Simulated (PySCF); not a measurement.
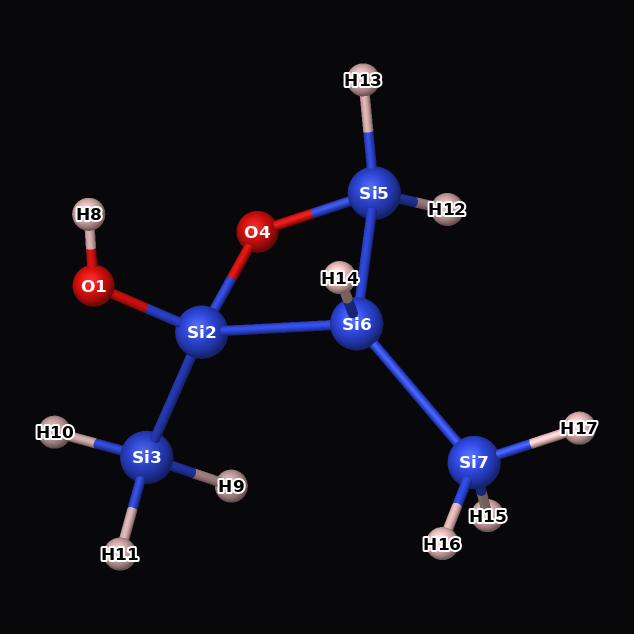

The geometry was computed by an optimisation with GFN2-xTB. No frequency run is at hand to confirm it as a minimum. Properties computed with B3LYP/pcJ-1 indirect spin-spin coupling, non-relativistic, gas phase (PySCF 2.14.0). Isotopes: 1H, 17O, 29Si.

Give the spin–spin coupling constants of these pairs, with the number of bonds between them: Si3/H9, Si6/Si7, Si7/H17, O1/Si3, Si2/H10, Si2/Si7, Si6/H17, Si6/H13, Si3/H14, Si6/H10.

```csv
pair,bonds apart,J (Hz)
"Si3, H9",1,−197.5
"Si6, Si7",1,54.0
"Si7, H17",1,−202.2
"O1, Si3",2,15.7
"Si2, H10",2,−4.7
"Si2, Si7",2,3.7
"Si6, H17",2,−4.9
"Si6, H13",2,−14.2
"Si3, H14",3,−3.2
"Si6, H10",3,−8.3
```

The geometry is semi-empirical. Around Si such bond lengths and angles can be off by a tenth of an ångström or more and by several degrees, and values that hang on the shape move with them.

The B3LYP/pcJ-1 indirect spin-spin coupling run behind this (17 atoms in its input) needed 2.8 min on one thread of Intel Xeon 6975P-C, with a peak memory of 1.5 GiB. The host was shared, so the time is rough.
